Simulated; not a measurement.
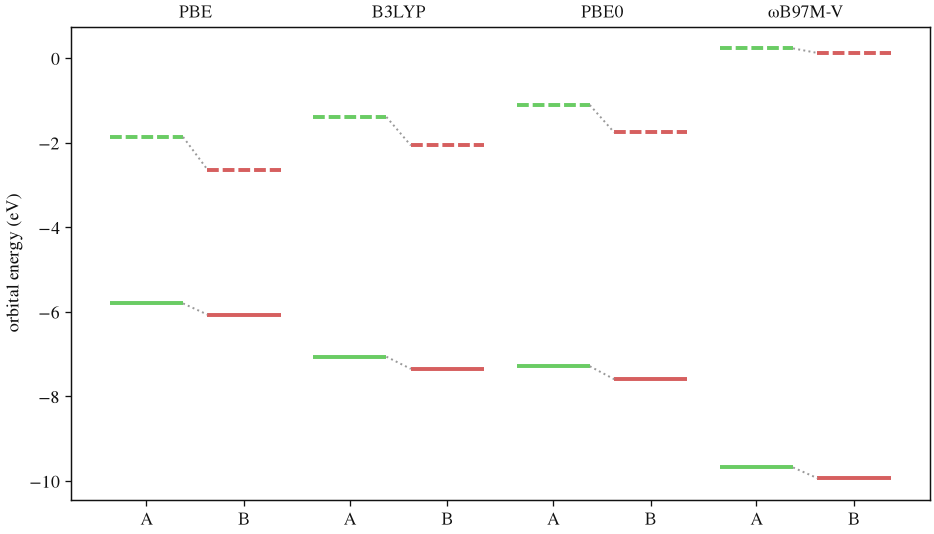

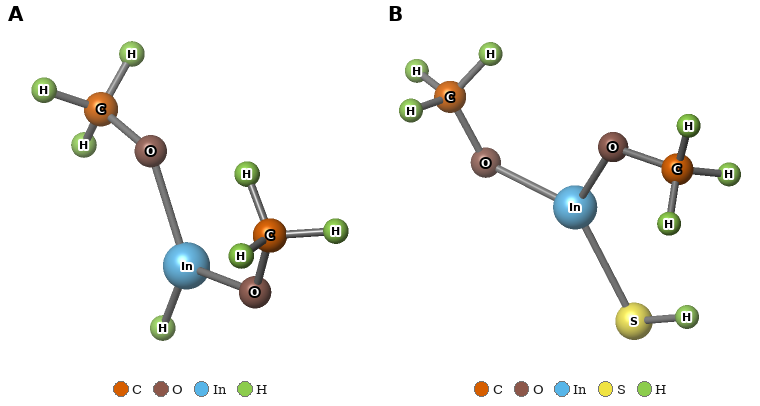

One change: A, C₂H₇InO₂ (SMILES C[O][InH][O]C), becomes B, C₂H₇InO₂S (SMILES C[O][In]([SH])[O]C). H on In is replaced by SH. HOMO (solid) and LUMO (dashed) computed in def2-TZVPP at PBE0-D4/def2-TZVP geometries, both minima by their frequencies, gas phase. Empty levels above zero depend strongly on the basis.

Question: What does the change do to HOMO and LUMO?

Answer: PBE: the HOMO falls by 0.26 eV, the LUMO falls by 0.77 eV, and the separation goes from 3.94 to 3.43 eV. B3LYP: the HOMO falls by 0.29 eV, the LUMO falls by 0.67 eV, and the separation goes from 5.67 to 5.28 eV. PBE0: the HOMO falls by 0.31 eV, the LUMO falls by 0.65 eV, and the separation goes from 6.18 to 5.84 eV. ωB97M-V: the HOMO falls by 0.25 eV, the LUMO falls by 0.11 eV, and the separation goes from 9.91 to 10.06 eV.

Question: Do the functionals agree on the effect?

Answer: They agree on the direction for both levels; the HOMO shift lies between −0.31 and −0.25 eV and the LUMO shift between −0.77 and −0.11 eV, while the separations themselves differ by up to 6.6 eV between functionals.

Note: core potentials past krypton; spin-orbit coupling is left out, and with In it can shift these values; one conformer of each flexible molecule.
